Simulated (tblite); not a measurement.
# Geometry relaxation, with input and output: C6H11NOSi

The run: geometry relaxation of C6H11NOSi. Method and program: GFN2-xTB geometry optimisation, gas phase (tblite 0.8.0).

It belongs to a series of runs on one base structure; here: H on C replaced by CH=NH.

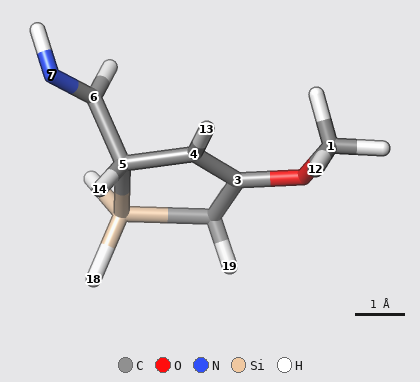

**Figure 1.** The input geometry (stick view, seen at a tilt; atoms are numbered from 1 in the order of the input).

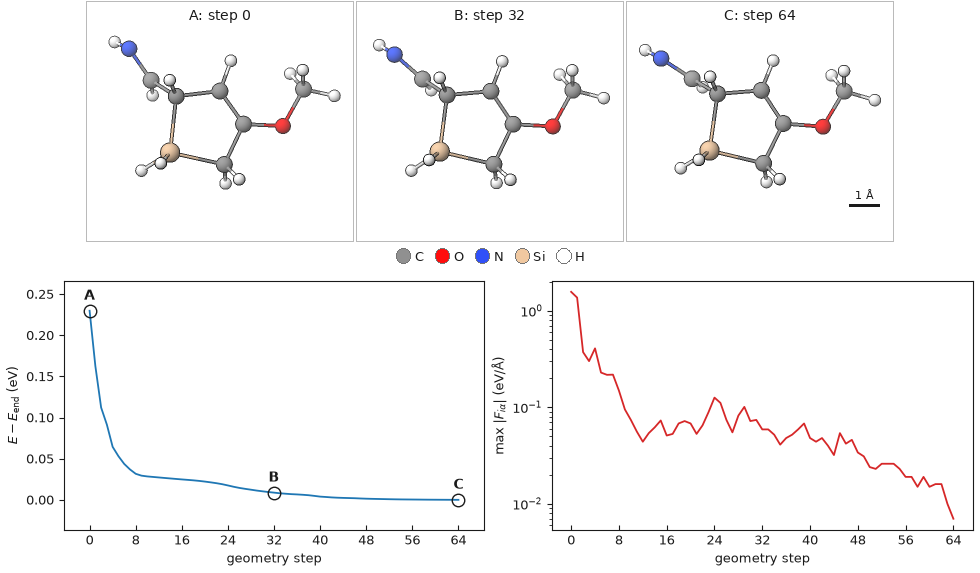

**Figure 2.** Frames of the relaxation (ball-and-stick view, seen at a tilt) above the curves, on which the letters mark them (steps are counted from 0).

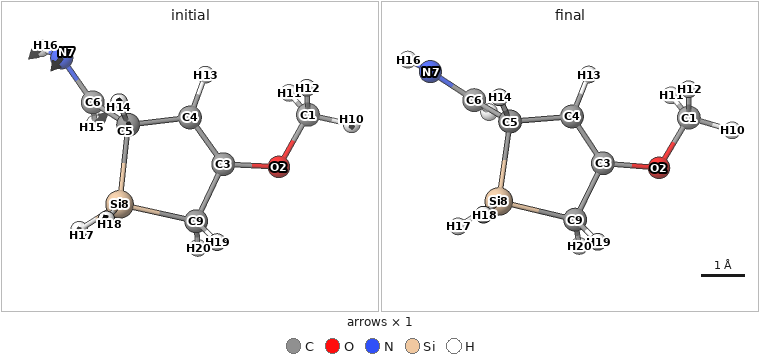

**Figure 3.** Before (left) and after (right) the relaxation, at one scale (ball-and-stick view, seen at a tilt). The black arrows give the displacements, at true length. After 64 geometry steps the energy has fallen by 0.230 eV. Largest force component: 1.6 eV/Å at the start, 0.007 eV/Å at the end. The largest moves after the best rigid fit, 0.44 Å, are those of H15 and H16. Largest moves by element: H 0.44 Å, N 0.43 Å, C 0.10 Å, Si 0.08 Å, O 0.05 Å. Among the contacts that change: C5–C6 1.515 → 1.481 Å, C6–N7 1.291 → 1.257 Å, C3–C4 1.358 → 1.329 Å, Si8–H17 1.493 → 1.465 Å. Among the angles that change: C6–N7–H16 110.7° → 115.6°, C5–C6–H15 119.1° → 114.3°, N7–C6–H15 119.9° → 124.5°. (Atoms are counted from 1 in the order of the input.)

These pictures come from the run below.

Input file
```
{"job": {"kind": "relax", "xc": "GFN2-xTB", "basis": "xTB"}, "charge": 0, "multiplicity": 1}
C      3.077700     0.549300     0.076200
O      2.308000    -0.556500    -0.395500
C      0.973800    -0.555800    -0.136800
C      0.244100     0.411900     0.474700
C     -1.251900     0.195300     0.649600
C     -1.957200     1.315800    -0.087000
N     -2.642500     2.202400     0.554400
Si    -1.577000    -1.518500    -0.118500
C      0.240000    -1.789000    -0.631700
H      4.111400     0.383100    -0.189600
H      2.736300     1.475700    -0.408100
H      3.008400     0.635000     1.168800
H      0.674300     1.314300     0.895900
H     -1.515800     0.198700     1.700600
H     -1.851100     1.388600    -1.180700
H     -3.036300     2.885700    -0.087700
H     -2.476500    -1.441400    -1.307400
H     -2.027300    -2.526600     0.888300
H      0.634700    -2.684800    -0.154500
H      0.321600    -1.872500    -1.714200
```

The first line tells a small driver script what to run in tblite; the rest is the geometry in Å.

Launched with:
```bash
OMP_NUM_THREADS=1 python <driver script> task.json out
```

The program's output
```
step      E/eV     max force
  0    -737.55144    2.181
  1    -737.61866    2.083
  2    -737.66904    0.528
  3    -737.68987    0.402
  4    -737.71679    0.617
  5    -737.72809    0.293
  6    -737.73746    0.239
  7    -737.74418    0.310
  8    -737.74951    0.218
  9    -737.75177    0.105
 10    -737.75271    0.075
 11    -737.75333    0.064
 12    -737.75396    0.065
 13    -737.75457    0.068
 14    -737.75517    0.072
 15    -737.75577    0.074
 16    -737.75635    0.063
 17    -737.75689    0.062
 18    -737.75746    0.077
 19    -737.75814    0.081
 20    -737.75897    0.073
 21    -737.75991    0.067
 22    -737.76092    0.082
 23    -737.76214    0.100
 24    -737.76367    0.127
 25    -737.76529    0.114
 26    -737.76669    0.080
 27    -737.76781    0.066
 28    -737.76884    0.084
 29    -737.76990    0.126
 30    -737.77080    0.089
 31    -737.77166    0.102
 32    -737.77240    0.072
 33    -737.77317    0.059
 34    -737.77373    0.055
 35    -737.77424    0.044
 36    -737.77458    0.049
 37    -737.77501    0.054
 38    -737.77554    0.079
 39    -737.77635    0.072
 40    -737.77724    0.057
 41    -737.77769    0.056
 42    -737.77821    0.054
 43    -737.77856    0.044
 44    -737.77880    0.034
 45    -737.77899    0.064
 46    -737.77919    0.043
 47    -737.77951    0.047
 48    -737.77976    0.041
 49    -737.77995    0.035
 50    -737.78010    0.030
 51    -737.78025    0.030
 52    -737.78040    0.033
 53    -737.78053    0.031
 54    -737.78064    0.027
 55    -737.78071    0.024
 56    -737.78077    0.022
 57    -737.78084    0.025
 58    -737.78091    0.020
 59    -737.78097    0.020
 60    -737.78101    0.016
 61    -737.78105    0.019
 62    -737.78109    0.018
 63    -737.78112    0.012
 64    -737.78115    0.010
```

Trajectory as extended XYZ (Å, eV, eV/Å), 5 of the 65 frames kept, from step=0 to step=64
```
20
Properties=species:S:1:pos:R:3:forces:R:3 step=0 energy=-737.55144
C     3.0777    0.5493    0.0762   -0.6440  -0.1150  -0.0660
O     2.3080   -0.5565   -0.3955    0.4150   0.2980   0.2250
C     0.9738   -0.5558   -0.1368   -1.0610   0.8190   0.4610
C     0.2441    0.4119    0.4747    0.6080  -1.0500  -0.3650
C    -1.2519    0.1953    0.6496    0.1690   0.7110  -0.9190
C    -1.9572    1.3158   -0.0870   -0.8330   0.9740   1.5720
N    -2.6425    2.2024    0.5544    1.0750  -1.5360  -1.1140
Si   -1.5770   -1.5185   -0.1185   -0.3730  -0.3490  -0.1680
C     0.2400   -1.7890   -0.6317   -0.1950   0.3680   0.2370
H     4.1114    0.3831   -0.1896    0.1660  -0.2640  -0.1760
H     2.7363    1.4757   -0.4081    0.0120  -0.0960   0.2050
H     3.0084    0.6350    1.1688   -0.1000   0.0580  -0.1670
H     0.6743    1.3143    0.8959   -0.1260  -0.1820  -0.1650
H    -1.5158    0.1987    1.7006   -0.1140   0.3910   0.1790
H    -1.8511    1.3886   -1.1807    0.2860  -0.4000   0.2240
H    -3.0363    2.8857   -0.0877   -0.1540   0.2120   0.1880
H    -2.4765   -1.4414   -1.3074    0.2180  -0.0950   0.3990
H    -2.0273   -2.5266    0.8883    0.0780   0.3620  -0.3650
H     0.6347   -2.6848   -0.1545    0.2640   0.0410  -0.2550
H     0.3216   -1.8725   -1.7142    0.3070  -0.1460   0.0710
20
Properties=species:S:1:pos:R:3:forces:R:3 step=16 energy=-737.75635
C     3.0424    0.5331    0.0737    0.0180   0.0020  -0.0050
O     2.2869   -0.5630   -0.3772    0.0150   0.0070   0.0130
C     0.9444   -0.5435   -0.1363    0.0480  -0.0340   0.0040
C     0.2442    0.3983    0.4850    0.0090   0.0340  -0.0290
C    -1.2444    0.2173    0.6383    0.0280   0.0490   0.0020
C    -1.9379    1.3157   -0.0806    0.0080   0.0000  -0.0170
N    -2.6473    2.1435    0.5425   -0.0410   0.0020  -0.0120
Si   -1.5783   -1.5108   -0.1265   -0.0370  -0.0160  -0.0150
C     0.2386   -1.7729   -0.6352   -0.0030  -0.0170   0.0030
H     4.0729    0.3282   -0.2126   -0.0090   0.0030  -0.0080
H     2.7089    1.4639   -0.3980    0.0170  -0.0040   0.0210
H     2.9818    0.6385    1.1625   -0.0160   0.0040  -0.0280
H     0.6720    1.3110    0.8692   -0.0110  -0.0140   0.0150
H    -1.5194    0.2950    1.6935   -0.0220  -0.0160   0.0030
H    -1.7534    1.3429   -1.1679    0.0360   0.0070   0.0510
H    -3.0708    2.8759   -0.0233   -0.0310  -0.0030   0.0000
H    -2.4830   -1.4644   -1.2791    0.0060   0.0000   0.0060
H    -2.0551   -2.4759    0.8655    0.0090   0.0140   0.0030
H     0.6964   -2.6541   -0.1870    0.0070  -0.0250   0.0140
H     0.3959   -1.8681   -1.7094   -0.0310   0.0050  -0.0210
20
Properties=species:S:1:pos:R:3:forces:R:3 step=32 energy=-737.77240
C     3.0524    0.5175    0.0641    0.0180  -0.0200  -0.0030
O     2.3001   -0.5878   -0.3727    0.0140  -0.0080   0.0140
C     0.9574   -0.5629   -0.1293    0.0280   0.0410  -0.0300
C     0.2736    0.3951    0.4863   -0.0170   0.0200   0.0240
C    -1.2152    0.2486    0.6378   -0.0270   0.0370  -0.0060
C    -1.9071    1.3520   -0.0698   -0.0590   0.0400  -0.0080
N    -2.8094    2.0203    0.4971    0.0320  -0.0390  -0.0280
Si   -1.5861   -1.4816   -0.1140    0.0150  -0.0360  -0.0310
C     0.2253   -1.7762   -0.6343    0.0340   0.0270   0.0080
H     4.0843    0.3152   -0.2183   -0.0070  -0.0130  -0.0260
H     2.7153    1.4428   -0.4165    0.0150  -0.0260   0.0120
H     2.9929    0.6357    1.1515   -0.0170  -0.0030  -0.0160
H     0.7184    1.2986    0.8721    0.0070  -0.0070   0.0110
H    -1.5081    0.3009    1.6896    0.0090   0.0130   0.0150
H    -1.5522    1.5253   -1.1003   -0.0210  -0.0140   0.0500
H    -3.2300    2.7619   -0.0594    0.0040  -0.0330  -0.0150
H    -2.4824   -1.4608   -1.2727   -0.0140   0.0230   0.0190
H    -2.0713   -2.4066    0.9120    0.0090  -0.0060  -0.0190
H     0.6812   -2.6712   -0.2115   -0.0320  -0.0110   0.0210
H     0.3557   -1.8562   -1.7146    0.0090   0.0150   0.0070
20
Properties=species:S:1:pos:R:3:forces:R:3 step=48 energy=-737.77976
C     3.0812    0.4896    0.0519   -0.0030   0.0000   0.0070
O     2.3043   -0.6041   -0.3652    0.0120  -0.0190  -0.0130
C     0.9636   -0.5503   -0.1200    0.0070  -0.0100  -0.0040
C     0.2899    0.4108    0.5025    0.0040   0.0050  -0.0030
C    -1.1997    0.2763    0.6501   -0.0130   0.0000   0.0030
C    -1.9114    1.3648   -0.0583   -0.0220   0.0060  -0.0020
N    -2.9147    1.9274    0.4502    0.0020  -0.0200  -0.0060
Si   -1.5902   -1.4478   -0.1170    0.0070  -0.0230  -0.0050
C     0.2203   -1.7534   -0.6319   -0.0150   0.0000  -0.0030
H     4.1054    0.2662   -0.2415   -0.0040  -0.0020  -0.0110
H     2.7516    1.4141   -0.4324    0.0200   0.0210  -0.0120
H     3.0320    0.6199    1.1372    0.0110   0.0000   0.0290
H     0.7480    1.3022    0.9003    0.0020   0.0130   0.0040
H    -1.4945    0.3155    1.7014   -0.0100   0.0090   0.0150
H    -1.4900    1.6130   -1.0459   -0.0090  -0.0080  -0.0030
H    -3.3511    2.6489   -0.1200    0.0100  -0.0050   0.0030
H    -2.5143   -1.3961   -1.2538    0.0340   0.0070   0.0210
H    -2.0572   -2.3959    0.8974   -0.0110   0.0200  -0.0150
H     0.6545   -2.6548   -0.1986   -0.0090   0.0080  -0.0060
H     0.3670   -1.8357   -1.7094   -0.0130   0.0000   0.0020
20
Properties=species:S:1:pos:R:3:forces:R:3 step=64 energy=-737.78115
C     3.0939    0.4832    0.0510    0.0040   0.0020   0.0000
O     2.3049   -0.6007   -0.3700   -0.0010  -0.0020   0.0060
C     0.9652   -0.5438   -0.1183   -0.0040   0.0010  -0.0060
C     0.2924    0.4177    0.5052    0.0020   0.0030   0.0050
C    -1.1972    0.2808    0.6584    0.0000   0.0070  -0.0020
C    -1.9198    1.3571   -0.0576    0.0000   0.0020  -0.0010
N    -2.9327    1.9074    0.4448   -0.0030   0.0010   0.0060
Si   -1.5896   -1.4417   -0.1107   -0.0020   0.0020  -0.0010
C     0.2186   -1.7459   -0.6285   -0.0040  -0.0060  -0.0040
H     4.1138    0.2484   -0.2486    0.0070  -0.0050  -0.0010
H     2.7782    1.4151   -0.4292   -0.0060   0.0060   0.0010
H     3.0524    0.6093    1.1377   -0.0050  -0.0050   0.0040
H     0.7510    1.3091    0.9032    0.0060   0.0070  -0.0030
H    -1.4909    0.3270    1.7101    0.0010  -0.0060  -0.0010
H    -1.5011    1.6033   -1.0466   -0.0030  -0.0020  -0.0020
H    -3.3769    2.6200   -0.1304    0.0020  -0.0050  -0.0010
H    -2.4986   -1.3742   -1.2573    0.0030  -0.0020   0.0040
H    -2.0805   -2.3876    0.8925    0.0030   0.0050  -0.0030
H     0.6546   -2.6489   -0.2017    0.0020  -0.0020   0.0050
H     0.3571   -1.8251   -1.7071    0.0000  -0.0010  -0.0060
```

Summary

```tsv
quantity	value
outcome	converged
total energy	−737.7811 eV
hardware	1 CPU thread, shared host
wall time	0.89 s
peak memory	0.18 GiB
```

Hardware: one thread of Arm Neoverse N1. The machine was shared with other jobs.
